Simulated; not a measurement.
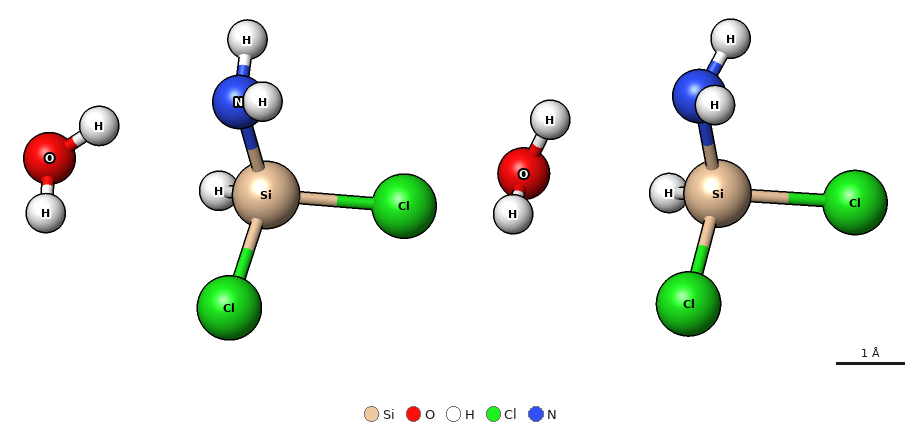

Two geometries of SiNH5OCl2, drawn at one scale. One is the start of a relaxation, the other its converged end. A ball-and-stick model, seen at a tilt.

All numbers below come from an electronic-structure code, RKS B3LYP/def2-SVP. (no spin polarisation; force threshold 0.03 eV/Å; at most 50 steps)

Q: Which of the two is the end point?

A: The left one is the relaxed one. The run was meant to prepare an end point of a later path (reaction) calculation, from a guessed geometry; whether the relaxed structure still is that end point isn't judged here. The energy falls by 0.101 eV in 7 accepted moves (11 points after the start). Largest force component: 0.8 eV/Å at the start, 0.028 eV/Å at the end. The line search rejected the trial steps at points 1, 4, 7, 10 of the run, counted from 0. An H atom moves most after the best rigid fit: 0.36 Å. By element the largest moves are H 0.36 Å, O 0.34 Å, Cl 0.18 Å, Si 0.13 Å, N 0.10 Å. Among the contacts that change: N–Si 1.788 → 1.731 Å, H–O 0.987 → 0.973 Å, Cl–Si 2.092 → 2.082 Å. Bond angles that change, for instance: H–Si–N 115.2° → 110.9°, Cl–Si–N 109.4° → 113.1°, Si–N–H 114.6° → 117.5°.

Limits of the set-up: the start holds two separate molecules, 2.3 Å apart at their closest, whose relative position is a soft coordinate and is computed without a dispersion correction.

The B3LYP/def2-SVP relaxation behind this (10 atoms in its input) took 39 s on 2 threads of Arm Neoverse V1, with a peak memory of 0.24 GiB. Command: `dft run input.yaml --threads 2 --pin off --max-ram 3072MiB --backend cpu --events-out ev --progress --plain --runs-dir out`. The host was shared with other jobs. The program was a development build.
